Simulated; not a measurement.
**TlAuS: density, localisation and related maps**

Input file:

```
crystal:
  lattice:
    - [5.7401416138, 0.0, 0.0]
    - [0.0, 6.0135043062, 0.0]
    - [0.0, 0.0, 4.6678391999]
  atoms:
    - { symbol: Tl, position: [0.5, 0.0, 0.7649932856] }
    - { symbol: Tl, position: [0.0, 0.5, 0.2350067144] }
    - { symbol: Au, position: [0.0, 0.0, 0.5962850386] }
    - { symbol: Au, position: [0.5, 0.5, 0.4037149614] }
    - { symbol: S, position: [0.5, 0.5, 0.8998065734] }
    - { symbol: S, position: [0.0, 0.0, 0.1001934266] }
kpoints:
  mp_grid: { grid: [6, 6, 6] }
  band_path:
    path:
      - [0.0, 0.0, 0.0]
      - [0.5, 0.0, 0.0]
      - [0.5, 0.5, 0.0]
      - [0.0, 0.5, 0.0]
      - [0.0, 0.0, 0.5]
      - [0.5, 0.0, 0.5]
      - [0.5, 0.5, 0.5]
      - [0.0, 0.5, 0.5]
    npoints: 1
hamiltonian:
  xc: r2scan
  dispersion: rvv10
scf:
  occupations: { method: fermi_dirac, width: 0.03 }
  n_extra_bands: 5
output:
  forces: true
  stress: true
  eigenvalues: true
  write_density: true
  write_potential: true
  elf: true
  volumetric_format: npy
```

Launched as:

```sh
dft run input.yaml --threads 2 --pin off --max-ram 29491MiB --backend cpu --events-out ev --progress --plain --runs-dir out
```

Below, planes, directions and counts refer to the conventional cell (a = 5.74 Å, b = 6.01 Å, c = 4.67 Å, α = 90.00°, β = 90.00°, γ = 90.00°).

Space group Pmmn; a structure from a database of computed crystals, not necessarily the ambient phase; started from the AlClO-59 prototype, which need not be the ambient phase.

Computed with DFT, r2SCAN+rVV10, plane waves, PAW.

In a PAW calculation such maps are meaningful between the atoms, not at the nuclei.

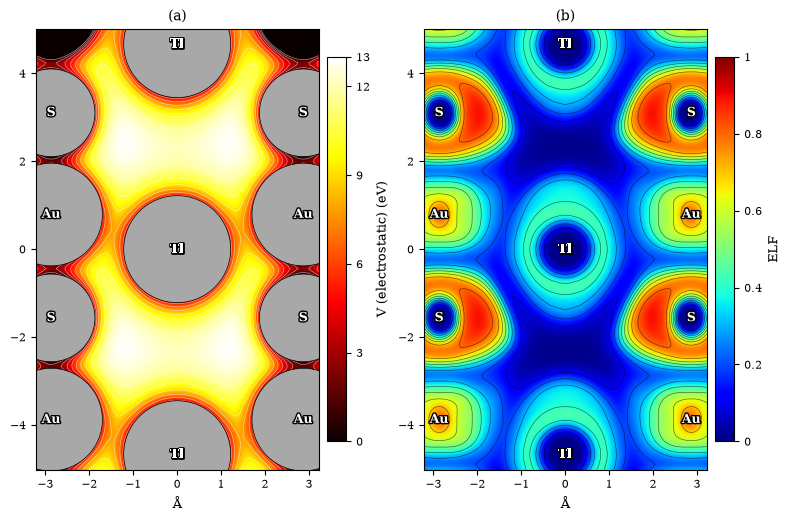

Figure 1. (a) electrostatic potential energy of an electron; (b) ELF on the (010) plane of the conventional cell. Grey discs cover the atomic cores in the potential map.

### What do the fields say about this system?

- Atoms in the plane: Tl, Au and S.
- Au–S (2.32 Å): the ELF peaks at about 0.80 in the valence shell of S, 0.8 Å from its nucleus, and is about 0.35 at the midpoint.
- The features right at Au lie inside the PAW spheres, where the map follows smoothed inner orbitals and isn't to be read closely.
- Outside the cores the potential energy rises away from the atoms and is highest about 1.8 Å from the nearest atoms; its zero is arbitrary.

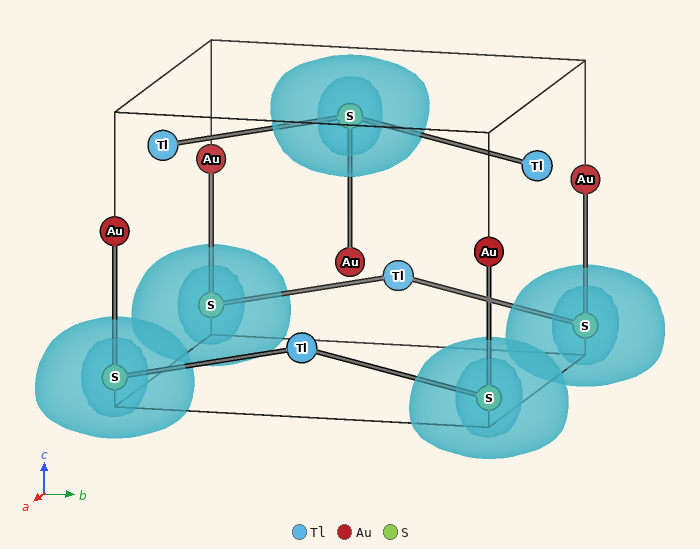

Figure 2. Isosurface of the electron localisation function at 0.7 (cyan), seen slightly off an axis. Only the valence region is drawn (cores and ρ < 0.01 e/Å³ removed). Sticks mark near contacts.

### What do the ELF domains correspond to?

The ELF exceeds this value in two regions wrapped around S (the valence shell of each), counted in one cell of 6 atoms. Any copies at cell faces, edges or corners count once. Profiles from the grid: Tl–S (3.07 Å): the ELF peaks at about 0.85 in the valence shell of S, 0.8 Å from its nucleus, and drops to about 0.15 between the two atoms.

The r2SCAN+rVV10 single point behind this (6 atoms in its input) took 38 s (wall time) on 2 threads of AMD EPYC 7R13 (Zen 3), with a peak memory of 1.2 GiB. The host was shared, so the time is rough. The program was a development build.
